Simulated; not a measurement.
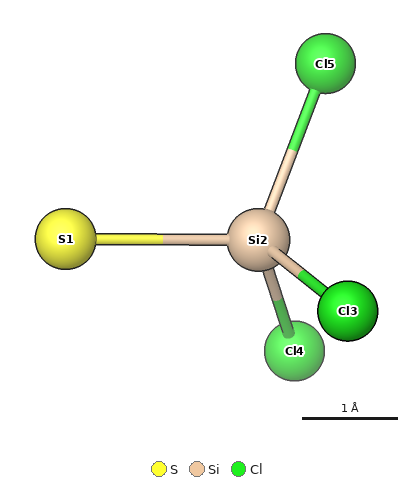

Fig. 1: The structure as given in the input (ball-and-stick view, seen at a tilt; atoms are numbered from 1 in the order of the input).

# SiSCl3: one change and its effect

System: SiSCl3, multiplicity 2, SMILES [S][Si](Cl)(Cl)Cl.
Method of run A: UKS PBE0-D4/def2-TZVPP.

The geometry comes from this level: PBE0-D4/def2-TZVP. Text and figures count atoms from 1; the logs count them from 0 in places.

### Input file, run A
```yaml
crystal:
  periodic: [false, false, false]
  atoms:
    - {symbol: S, position_ang: [-0.957708, -0.126041, 1.840653]}
    - {symbol: Si, position_ang: [-0.006642, 0.003745, -0.023666]}
    - {symbol: Cl, position_ang: [1.606381, -1.219432, 0.152065]}
    - {symbol: Cl, position_ang: [-1.189584, -0.622665, -1.548791]}
    - {symbol: Cl, position_ang: [0.597453, 1.890794, -0.461662]}
basis:
  gaussian: {orbitals: def2-TZVPP}
magnetization: {spin_polarized: true, initial_magnetization: 1}
hamiltonian: {xc: pbe0, dispersion: d4}
output: {orbitals: {seedname: orbitals}}
```

Hardware: 4 CPU threads, shared host.

### Output (run A)
```
Functional definition: PBE0
  parameter a = 0.25
  parameter kappa = 0.804
  parameter beta = 0.06672455060314922
  exchange = (1 - a)*pbe_x(kappa = kappa, mu = beta*pi^2/3) + a*exact_x
  correlation = pbe_c(beta = beta)
1581 factors; their error is unknown
mean field evaluation 1: about -56266.5586 eV, gradient 1.2e1 eV
mean field evaluation 2: about -56266.9752 eV, gradient 8.8e0 eV
mean field evaluation 4: about -56267.2381 eV, gradient 9.4e-1 eV
mean field evaluation 8: about -56267.2433 eV, gradient 2.5e-2 eV
mean field evaluation 16: about -56267.3643 eV, gradient 3.0e-4 eV
mean field evaluation 32: about -56267.3250 eV, gradient 1.7e-1 eV
mean field -56267.36430421 eV, -2067.7874987905 hartree, gradient 7.9e-6 eV, S^2 0.755092; 2 other end points of the search recorded, 0 dependent functions left out
reference -56267.36433250 eV, -2067.7874998299 hartree; 41, 40 occupied and 169, 170 virtual orbitals, 1581 factors
Total energy: -56267.60285793 eV, -2067.7962654779 hartree
```

The input of run B differs as follows (lines with − go, lines with + come):
```diff
-  gaussian: {orbitals: def2-TZVPP}
+  gaussian: {orbitals: def2-SVP}
```

How does run B compare with run A?

The total energy of run B is 453.1 kcal/mol higher, which measures the change of settings and not a stability. The HOMO goes from −8.07 to −7.97 eV. The basis functions go from 210 to 90.

### Output (run B)
```
Functional definition: PBE0
  parameter a = 0.25
  parameter kappa = 0.804
  parameter beta = 0.06672455060314922
  exchange = (1 - a)*pbe_x(kappa = kappa, mu = beta*pi^2/3) + a*exact_x
  correlation = pbe_c(beta = beta)
802 factors; integrals over basis functions are off by at most 9.8e-4 eV
mean field evaluation 1: about -56247.0716 eV, gradient 1.0e1 eV
mean field evaluation 2: about -56247.0154 eV, gradient 1.1e1 eV
mean field evaluation 4: about -56247.6803 eV, gradient 3.5e-1 eV
mean field evaluation 8: about -56247.7165 eV, gradient 5.6e-2 eV
mean field evaluation 16: about -56247.7166 eV, gradient 2.1e-4 eV
mean field evaluation 32: about -56247.7166 eV, gradient 1.8e-5 eV
mean field -56247.71655866 eV, -2067.0654574590 hartree, gradient 6.6e-6 eV, S^2 0.753331; 2 other end points of the search recorded, 0 dependent functions left out
reference -56247.71657722 eV, -2067.0654581411 hartree; 41, 40 occupied and 49, 50 virtual orbitals, 802 factors
Total energy: -56247.95510265 eV, -2067.0742237891 hartree
```

### The two runs side by side

| quantity | run A | run B |
| --- | --- | --- |
| outcome | converged | converged |
| total energy (hartree) | −2067.796265 | −2067.074224 |
| HOMO (eV) | −8.07 | −7.97 |
| LUMO (eV) | −5.27 | −5.26 |
| ⟨S²⟩ | 0.755 | 0.753 |
| basis functions | 210 | 90 |
| wall time (shared host) | 28 s | 5.5 s |
